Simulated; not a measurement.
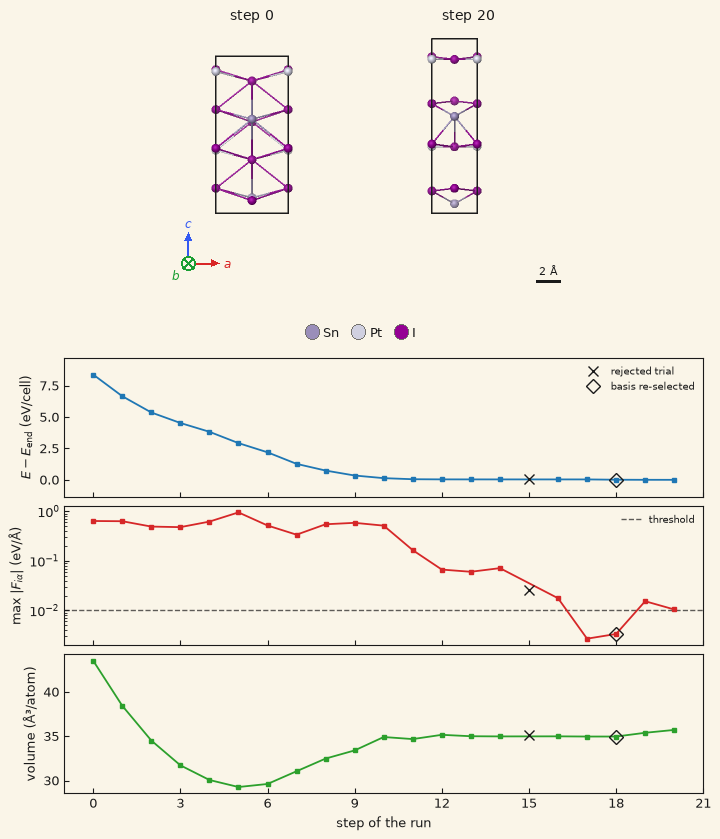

First and last geometry of a relaxation of solid SnPtI6 (built on the LaYMg6-38 type type), with the history of the run. The picture is a ball-and-stick view of the conventional cell (2 times the calculation's cell), seen along the b axis. Lengths and directions refer to the drawn axes.

Level of theory: DFT, PBEsol, plane waves, PAW. Settings: plane-wave cutoff 420 eV; k-point mesh 4 × 4 × 4; occupations fermi dirac; smearing width 0.03 eV; no spin polarisation; cell and atoms relaxed; force threshold 0.01 eV/Å; at most 120 steps.

Q: Read the history and describe the run.

A: The run was cut off at its time limit before the relaxation converged, so the last structure is only a point on the way. The energy falls by 8.379 eV per cell of the calculation in 18 accepted moves (20 points after the start). The largest force component goes from 0.64 to 0.01 eV/Å. The pressure goes from −5.45 to 0.01 GPa. The line search rejected the trial step at point 15 of the run. The SCF was repeated once at an unchanged geometry on a basis and grid sized afresh for the cell, which shifted the energy by 23.9 meV per cell of the calculation at most. The largest moves relative to the cell, 1.12 Å, are those of I atoms. Largest moves by element: I 1.12 Å, Sn 0.66 Å, Pt 0.28 Å. Cell: a 6.199 → 3.888 Å (−37.3 %), b 8.317 → 9.806 Å (+17.9 %), c 13.501 → 14.988 Å (+11.0 %). Volume −17.9 %. Among the contacts that change: I–I 3.801 → 6.379 Å, I–I 3.744 → 5.539 Å, I–Pt 3.920 → 2.591 Å, I–Sn 3.975 → 5.176 Å. The space group stays Amm2 (No. 38). The run took 5.7 min on 4 threads of Arm Neoverse V1, on a shared host, peak memory 1.1 GiB.

```csv
step,"E − E(0), meV/atom","largest force component, eV/Å","pressure, GPa","volume, Å³/atom",note
0,0.00,0.6393,-5.45,43.509,
1,-215.23,0.6329,-5.35,38.433,
2,-377.14,0.4931,-4.24,34.513,
3,-481.59,0.4805,-2.28,31.719,
4,-569.25,0.6219,-0.22,30.065,
5,-681.95,0.9537,2.06,29.272,
6,-773.47,0.5189,2.93,29.615,
7,-888.55,0.3382,2.56,31.049,
8,-955.20,0.5495,1.40,32.478,
9,-1004.52,0.5872,1.55,33.399,
10,-1030.71,0.5153,-0.51,34.908,
11,-1041.43,0.1648,0.03,34.676,
12,-1042.91,0.0668,-0.03,35.156,
13,-1043.20,0.0603,-0.04,34.997,
14,-1043.28,0.0714,0.03,34.977,
15,-1043.25,0.0261,-0.11,35.080,rejected
16,-1043.38,0.0177,0.00,34.985,
17,-1043.40,0.0027,0.00,34.963,
18,-1046.39,0.0033,0.21,34.963,"same geometry, new basis"
19,-1047.25,0.0154,0.07,35.386,
20,-1047.41,0.0105,0.01,35.708,
```

Limits of the set-up: layers or molecules are held without a dispersion correction, so their spacing is unreliable.
